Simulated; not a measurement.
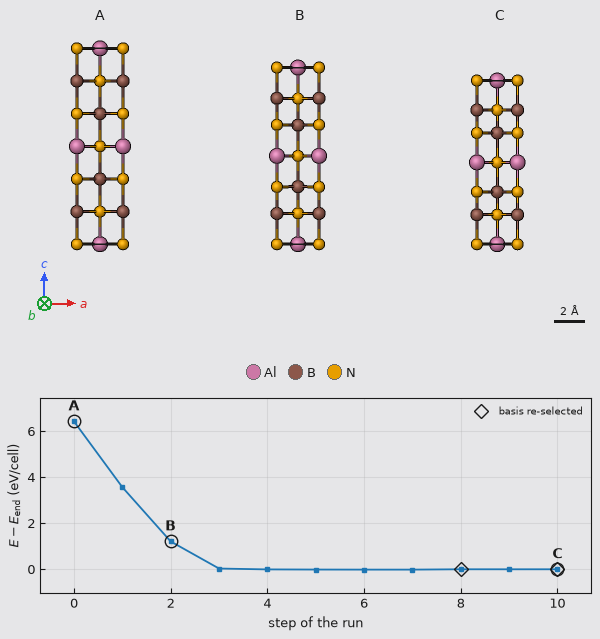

Frames of a relaxation of solid AlB$_{2}$N$_{3}$ (a generated structure, set up in I4/mmm) (coarse preliminary run), marked on the history of the run. The picture is a ball-and-stick view of the conventional cell (2 times the calculation's cell), seen along the b axis. Lengths and directions refer to the drawn axes.

All numbers below come from an electronic-structure code, DFT PBE, scalar-relativistic, plane waves, PAW.

Input
```yaml
crystal:
  lattice:
    - [-1.53941719, 1.53941719, 6.53119399]
    - [1.53941719, -1.53941719, 6.53119399]
    - [1.53941719, 1.53941719, -6.53119399]
  atoms:
    - { symbol: Al, position: [0.5, 0.5, 0.0] }
    - { symbol: B, position: [0.83333333, 0.83333333, 0.0] }
    - { symbol: B, position: [0.16666667, 0.16666667, 0.0] }
    - { symbol: "N", position: [0.0, 0.0, 0.0] }
    - { symbol: "N", position: [0.66666667, 0.66666667, 0.0] }
    - { symbol: "N", position: [0.33333333, 0.33333333, 0.0] }
basis:
  ecutwfc: 420
kpoints:
  mp_grid: { grid: [8, 8, 8] }
hamiltonian:
  xc: pbe
scf:
  occupations: { method: gaussian, width: 0.1 }
  lower_state_search: "off"
output:
  forces: true
  stress: true
  eigenvalues: true
relax:
  adjacent_minimum: "off"
  f_tol: 0.04
  max_steps: 70
  cell: { stress_tol: 0.4 }
```

Run as
```bash
dft run input.yaml --threads 1 --pin off --max-ram 2560MiB --backend cpu --events-out ev --progress --plain --runs-dir out
```

Q: Describe the path.

A: The energy falls by 6.424 eV per cell of the calculation in 8 accepted moves (10 points after the start). The largest force component goes from 0.85 to 0.007 eV/Å. The pressure goes from −50.92 to 0.16 GPa. The SCF was repeated twice at an unchanged geometry on a basis and grid sized afresh for the cell, which shifted the energy by 15.2 meV per cell of the calculation at most. The largest moves relative to the cell, 0.15 Å, are those of B2, B3, N5 and N6. B3 goes along +c. Largest moves by element: B 0.15 Å, N 0.15 Å. Al stays in place. The volume changes by −35.2 %, with a = b 3.079 → 2.712 Å (−11.9 %), c 13.062 → 10.915 Å (−16.4 %). Near-neighbour distances that change, for instance: B2–N5 2.177 → 1.525 Å, Al1–N4 2.177 → 1.918 Å, B2–N6 2.177 → 1.918 Å, Al1–N5 2.177 → 1.966 Å. The space group stays I4/mmm (No. 139). Energy changes below include the shifts from bases selected anew. From step 0 to 2: N atoms move most (0.11 Å), volume −24.8 %, energy −5.215 eV per cell of the calculation. From step 2 to 10: B atoms move most (0.07 Å), volume −13.8 %, energy −1.209 eV per cell of the calculation.

```json
{"step": "0", "E − E(0), meV/atom": "0.00", "largest force component, eV/Å": "0.8525", "pressure, GPa": "-50.92", "volume, Å³/atom": "10.318", "note": ""}
{"step": "1", "E − E(0), meV/atom": "-476.13", "largest force component, eV/Å": "1.4482", "pressure, GPa": "-48.75", "volume, Å³/atom": "8.905", "note": ""}
{"step": "2", "E − E(0), meV/atom": "-869.22", "largest force component, eV/Å": "1.8657", "pressure, GPa": "-36.30", "volume, Å³/atom": "7.762", "note": ""}
{"step": "3", "E − E(0), meV/atom": "-1065.36", "largest force component, eV/Å": "0.8611", "pressure, GPa": "-5.14", "volume, Å³/atom": "6.899", "note": ""}
{"step": "4", "E − E(0), meV/atom": "-1071.65", "largest force component, eV/Å": "0.1820", "pressure, GPa": "-2.21", "volume, Å³/atom": "6.791", "note": ""}
{"step": "5", "E − E(0), meV/atom": "-1072.74", "largest force component, eV/Å": "0.1608", "pressure, GPa": "-0.24", "volume, Å³/atom": "6.737", "note": ""}
{"step": "6", "E − E(0), meV/atom": "-1073.16", "largest force component, eV/Å": "0.0447", "pressure, GPa": "0.03", "volume, Å³/atom": "6.710", "note": ""}
{"step": "7", "E − E(0), meV/atom": "-1073.22", "largest force component, eV/Å": "0.0115", "pressure, GPa": "0.12", "volume, Å³/atom": "6.711", "note": ""}
{"step": "8", "E − E(0), meV/atom": "-1070.68", "largest force component, eV/Å": "0.0119", "pressure, GPa": "-0.64", "volume, Å³/atom": "6.711", "note": "same geometry, new basis"}
{"step": "9", "E − E(0), meV/atom": "-1070.83", "largest force component, eV/Å": "0.0073", "pressure, GPa": "0.18", "volume, Å³/atom": "6.691", "note": ""}
{"step": "10", "E − E(0), meV/atom": "-1070.75", "largest force component, eV/Å": "0.0070", "pressure, GPa": "0.16", "volume, Å³/atom": "6.691", "note": "same geometry, new basis"}
```

Timing: the PBE cell relaxation behind this (6 atoms in its input) took 44 s on one thread of Arm Neoverse V1, with a peak memory of 0.36 GiB. The host was shared, and the program was a development build.
